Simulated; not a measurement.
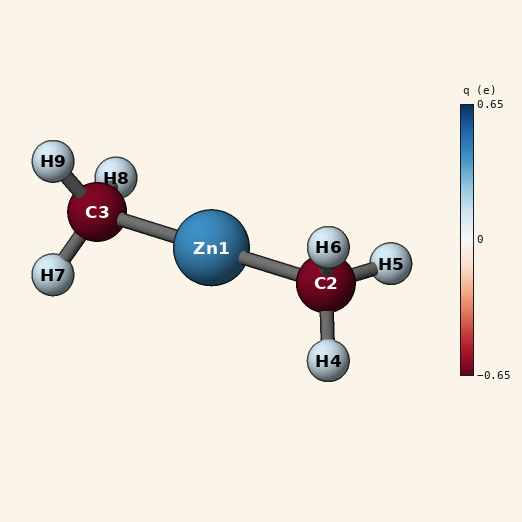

Atoms are coloured by their Mulliken charges. Computed geometry: PBE0-D4/def2-TZVP optimisation. Properties computed with RKS PBE0-D4/def2-TZVP.

List the Mulliken charges.

```
atom  value (e)
 Zn1       0.42
  C2      −0.60
  C3      −0.60
  H4       0.13
  H5       0.13
  H6       0.13
  H7       0.13
  H8       0.13
  H9       0.13
```

Mulliken values depend strongly on the basis set and can even reverse the polarity of a bond.

Time and hardware: the PBE0-D4/def2-TZVP relaxation behind this (9 atoms in its input) took 7.5 s (wall time) on 8 threads of Arm Neoverse V1. The host was shared, and the program was a development build.
